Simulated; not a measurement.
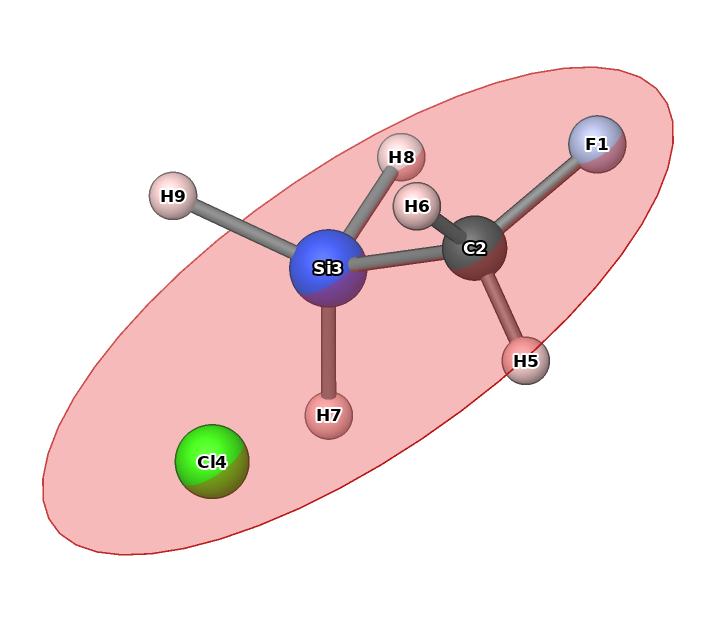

A disc through the centre of mass is drawn in. Depth is shown by fading: the farther an atom, the more it takes the colour of the background. The species has charge −1 and is a spin singlet. Computed geometry: PBE0-D4/def2-TZVPD optimisation.

Is the plane of the disc a mirror plane of the structure?

Answer. Yes. The reflection leaves F1, C2, Si3, Cl4, H8 in place and moves H5 ↔ H6; H7 ↔ H9. The point group is Cs.

The PBE0-D4/def2-TZVPD run behind this (9 atoms in its input) took 2.2 min of wall time on 4 threads of Intel Xeon at 2.5 GHz. The host was shared, so the time is rough. The program was a development build.
